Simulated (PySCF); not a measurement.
## NMR shielding calculation, with input and output: C19H13NS2

- system: C19H13NS2
- method: GIAO KT3/pcSseg-1 NMR shielding, non-relativistic, gas phase (PySCF 2.14.0)

The geometry comes from this level: GFN2-xTB. Figures and captions count atoms from 1; the log counts them from 0 in places.

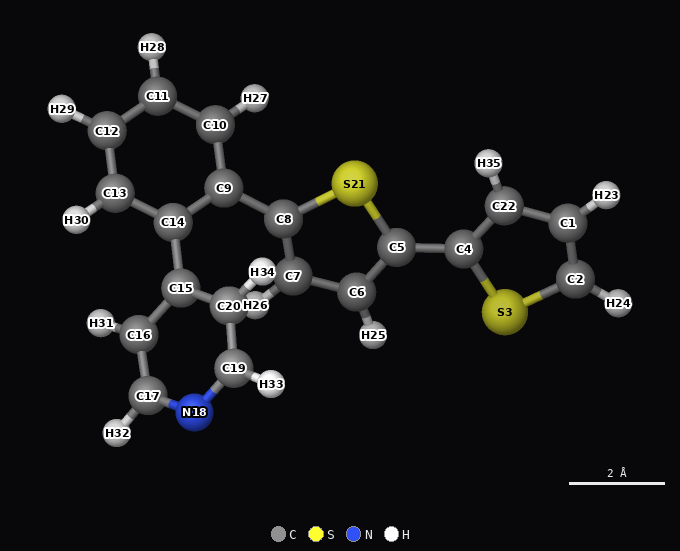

Fig. 1: The input geometry (ball-and-stick view, seen at a tilt; atoms are numbered from 1 in the order of the input).

Input file
```
{"job": {"kind": "nmr", "xc": "KT3", "basis": "pcSseg-1", "pop": false}, "charge": 0, "multiplicity": 1}
C      5.825769    -0.602813     1.382632
C      5.875851    -1.880803     0.925178
S      4.418063    -2.350715     0.146354
C      3.715256    -0.783399     0.440838
C      2.388263    -0.492688     0.002668
C      1.501378    -1.330457    -0.624787
C      0.265204    -0.727850    -0.896063
C      0.191063     0.576774    -0.489142
C     -0.934232     1.489184    -0.623941
C     -0.736012     2.788317    -1.085886
C     -1.807225     3.631528    -1.310128
C     -3.098240     3.188014    -1.074751
C     -3.308138     1.910873    -0.588708
C     -2.239945     1.055150    -0.346505
C     -2.497441    -0.269369     0.240461
C     -3.451714    -1.122474    -0.307388
C     -3.659794    -2.357364     0.283735
N     -3.003226    -2.774331     1.352200
C     -2.107599    -1.958879     1.884320
C     -1.818409    -0.704522     1.377470
S      1.686053     1.083552     0.239063
C      4.596599     0.026066     1.109345
H      6.638095    -0.123061     1.898201
H      6.682180    -2.583340     0.993762
H      1.741253    -2.348686    -0.876101
H     -0.543321    -1.232125    -1.394355
H      0.271122     3.124858    -1.284262
H     -1.636846     4.632380    -1.677175
H     -3.939797     3.837733    -1.262472
H     -4.311315     1.574596    -0.368677
H     -4.000675    -0.832599    -1.190386
H     -4.386889    -3.051398    -0.118584
H     -1.596476    -2.335106     2.761178
H     -1.084322    -0.073426     1.854298
H      4.358608     1.035912     1.393195
```

The first line tells a small driver script what to run in PySCF; the rest is the geometry in Å.

Launch command:
```bash
OMP_NUM_THREADS=1 python <driver script> task.json out
```

Log
```
start: PBE on a coarse grid of 31294 points
cycle   1  E = -1581.1465076298  dE =  3.839e+00  |g| = 8.435e-01  |ddm| = 6.922e+00
cycle   2  E = -1580.8016338184  dE =  3.449e-01  |g| = 1.385e+00  |ddm| = 2.808e+00
cycle   3  E = -1581.3146483357  dE = -5.130e-01  |g| = 3.122e-01  |ddm| = 2.130e+00
cycle   4  E = -1581.3414607155  dE = -2.681e-02  |g| = 9.906e-02  |ddm| = 5.309e-01
cycle   5  E = -1581.3429137742  dE = -1.453e-03  |g| = 6.893e-02  |ddm| = 2.186e-01
cycle   6  E = -1581.3441019925  dE = -1.188e-03  |g| = 2.429e-02  |ddm| = 1.039e-01
cycle   7  E = -1581.3442376350  dE = -1.356e-04  |g| = 9.123e-03  |ddm| = 3.568e-02
final grid: 285312 points
cycle   8  E = -1601.4936131305  dE = -5.601e-02  |g| = 1.905e-01  |ddm| = 1.106e+00
cycle   9  E = -1601.4881990744  dE =  5.414e-03  |g| = 1.900e-01  |ddm| = 3.451e-01
cycle  10  E = -1601.4928548247  dE = -4.656e-03  |g| = 1.141e-01  |ddm| = 3.657e-01
cycle  11  E = -1601.4964226106  dE = -3.568e-03  |g| = 3.399e-02  |ddm| = 1.733e-01
cycle  12  E = -1601.4967416668  dE = -3.191e-04  |g| = 8.671e-03  |ddm| = 5.226e-02
cycle  13  E = -1601.4967617782  dE = -2.011e-05  |g| = 2.519e-03  |ddm| = 1.347e-02
cycle  14  E = -1601.4967643886  dE = -2.610e-06  |g| = 1.133e-03  |ddm| = 4.236e-03
cycle  15  E = -1601.4967636248  dE =  7.638e-07  |g| = 5.170e-04  |ddm| = 1.894e-03
cycle  16  E = -1601.4967630284  dE =  5.964e-07  |g| = 9.832e-05  |ddm| = 8.122e-04
converged SCF energy = -1601.4967630284

GIAO shielding tensors (ppm)
atom      isotropic    diamagn.    paramagn.     s11        s22        s33       span
  0 C       64.291     251.858    -187.567     -5.927     53.429    145.370    151.297
  1 C       66.273     269.444    -203.171    -12.457     72.110    139.164    151.621
  2 S      315.591    1059.984    -744.393    187.728    344.830    414.216    226.488
  3 C       49.211     254.025    -204.814     -4.383     34.930    117.086    121.469
  4 C       48.395     265.646    -217.252     -2.910     32.384    115.711    118.621
  5 C       67.128     253.762    -186.634      5.379     59.822    136.183    130.804
  6 C       58.205     251.625    -193.420     -1.783     34.829    141.570    143.353
  7 C       47.503     267.778    -220.276    -13.985     42.793    113.701    127.686
  8 C       56.986     252.330    -195.344    -20.055     33.475    157.536    177.591
  9 C       61.195     246.605    -185.409    -30.239     54.534    159.291    189.530
 10 C       62.471     251.500    -189.029    -36.647     53.029    171.031    207.678
 11 C       62.981     251.945    -188.964    -35.779     53.277    171.445    207.224
 12 C       61.142     242.701    -181.559    -32.081     53.785    161.722    193.803
 13 C       50.891     252.683    -201.792    -24.560     20.889    156.345    180.905
 14 C       42.139     263.205    -221.066    -45.646      4.755    167.309    212.955
 15 C       67.316     250.705    -183.389    -30.956     69.043    163.861    194.816
 16 C       41.358     250.827    -209.470    -57.998     41.984    140.087    198.085
 17 N      -60.442     332.589    -393.031   -340.934   -136.570    296.179    637.113
 18 C       43.152     252.867    -209.715    -53.568     41.851    141.173    194.741
 19 C       63.893     255.007    -191.114    -28.662     52.240    168.102    196.764
 20 S      318.684    1065.523    -746.839    206.874    353.897    395.281    188.407
 21 C       69.019     246.600    -177.581      5.075     59.981    142.001    136.926
 22 H       24.898      28.286      -3.388     21.849     25.071     27.773      5.924
 23 H       25.022      29.922      -4.900     21.944     24.885     28.239      6.295
 24 H       24.875      35.649     -10.773     20.289     25.540     28.796      8.507
 25 H       25.892      37.851     -11.960     21.739     25.871     30.065      8.326
 26 H       24.340      34.966     -10.627     19.098     23.253     30.667     11.569
 27 H       24.369      28.835      -4.466     20.880     25.159     27.068      6.188
 28 H       24.405      27.367      -2.962     20.997     25.474     26.745      5.747
 29 H       24.404      33.072      -8.668     19.946     23.652     29.615      9.670
 30 H       24.662      35.940     -11.278     20.535     23.378     30.073      9.538
 31 H       22.995      27.383      -4.387     19.056     22.816     27.114      8.058
 32 H       23.378      31.805      -8.427     19.690     22.378     28.066      8.375
 33 H       25.024      36.376     -11.352     20.020     24.954     30.098     10.078
 34 H       24.553      33.683      -9.130     20.031     24.784     28.844      8.813
```

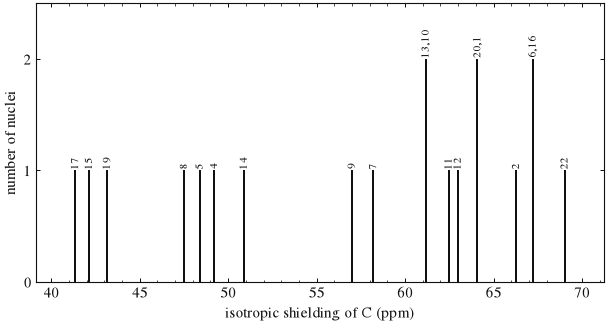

Fig. 2: Isotropic shieldings of the carbon nuclei in this fixed geometry, labelled by atom number; shielding grows to the right, so chemical shift grows to the left. The least shielded is C17 (41.4 ppm), the most shielded C22 (69.0 ppm).

Summary

```tsv
quantity	value
outcome	converged
total energy	−1601.496763 hartree
HOMO	−4.97 eV
LUMO	−2.45 eV
dipole moment	2.34 D
isotropic shielding, C	41.4 to 69.0 ppm
isotropic shielding, S	315.6 to 318.7 ppm
isotropic shielding, N	−60.4 ppm
isotropic shielding, H	23.0 to 25.9 ppm
hardware	1 CPU thread, shared host
wall time	44 s
peak memory	0.66 GiB
```

Hardware used: one thread of Arm Neoverse V2. The machine was shared with other jobs.
